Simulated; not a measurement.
# Soft modes of PbO

PbO, cubic, space group F4̄3m (No. 216); a = 5.572 Å. Frequencies computed with PBEsol by linear response on a 4 × 4 × 4 mesh of wavevectors, at the computed lattice constants.

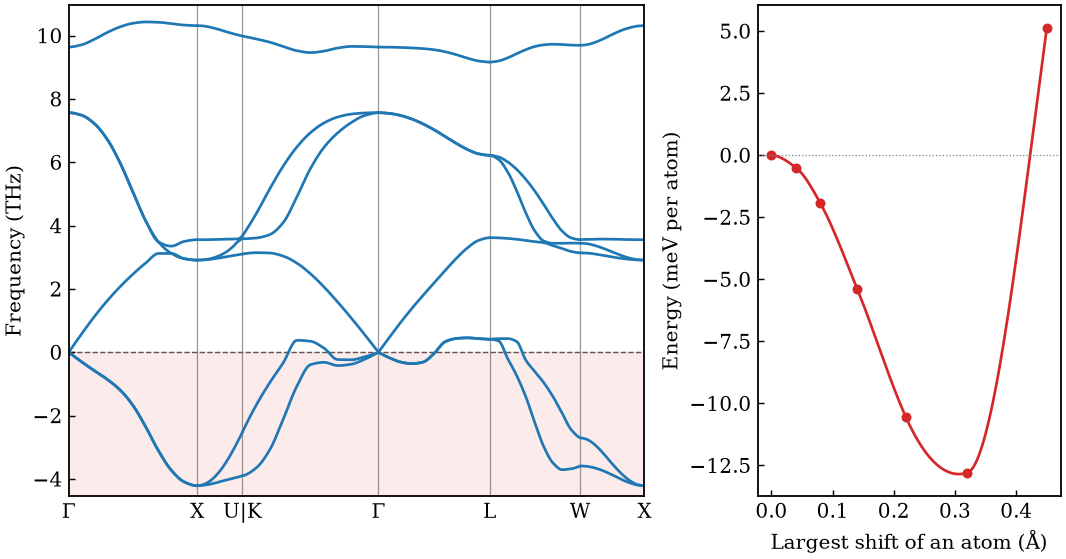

Imaginary frequencies are drawn below zero, as usual. Two branches dip below zero; the softest mode has 4.22i THz, at X. A static lattice of this kind isn't a minimum of the energy with PBEsol: displacing the atoms along the softest mode lowers it. In it O has 93 % of the kinetic energy. The right-hand panel shows the energy as the atoms are moved along this pattern in the fixed cell: it falls to −12.8 meV per atom at a shift of about 0.32 Å and then rises again, one side of a double well. Interpolated over the whole Brillouin zone, roughly 28 % of the modes are imaginary.

The structure was drawn up for calculations; no measured crystal of this kind stands behind it.

Cost of the run (DFPT phonons, PBEsol, PbO, 2 atoms, k-mesh 12×12×12, cutoff 420 eV, q-mesh 4×4×4): 2 min of wall time on 4 threads of Intel Xeon 6975P-C (Granite Rapids), shared host.
